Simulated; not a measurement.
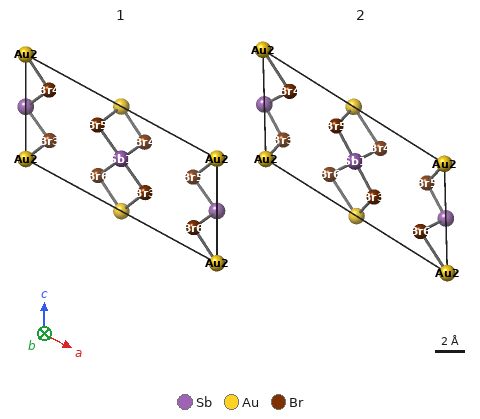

Two geometries of crystalline SbAuBr4 (built on the CaPbI4-12 type type), drawn at one scale. One is the start of a relaxation, the other its converged end. Style: ball-and-stick. Shown: the conventional cell (2 times the calculation's cell), along the b axis. Lengths and directions refer to the drawn axes.

Computed with an electronic-structure code, DFT, PBEsol, plane waves, PAW. Set-up: plane-wave cutoff 420 eV; k-point mesh 6 × 6 × 4; occupations fermi dirac; smearing width 0.03 eV; no spin polarisation; cell and atoms relaxed; force threshold 0.01 eV/Å; at most 120 steps.

### Which geometry has the lower energy?

Structure 2 is the relaxed one. The energy falls by 68.7 meV per atom in 9 accepted moves (11 points after the start). The largest force component goes from 0.75 to 0.0031 eV/Å. The pressure goes from −3.16 to 0.00 GPa. The line search rejected the trial step at point 9 of the run, counted from 0. At 1 point the geometry stayed and the basis and grid were re-selected for the new cell (energy shift of 0.3 meV per atom at most each time). The largest moves relative to the cell, 0.38 Å, are those of Br4 and Br6. Br4 goes along [2 0 −1]. Sb and Au stay in place. The drawn cell changes as follows: a 15.194 → 14.962 Å (−1.5 %), b 4.177 → 4.008 Å (−4.0 %), c 7.302 → 7.632 Å (+4.5 %), β 118.6° → 123.6°; the volume changes by −6.4 %. Among the contacts that change: Au2–Br4 2.971 → 3.455 Å, Au2–Br3 2.968 → 2.699 Å, Sb1–Br3 2.888 → 2.809 Å, Sb1–Br4 2.893 → 2.825 Å. Among the angles between lasting bonds that change: Sb1–Br5–Au2 91.8° → 103.0°, Au2–Br5–Au2 89.5° → 95.9°, Br3–Au2–Br5 90.5° → 84.1°. The space group stays C2/m (No. 12). The run took 75 s on 2 threads of Intel(R) Xeon(R) Platinum 8488C (Sapphire Rapids), with other jobs on the host, peak memory 0.76 GiB.
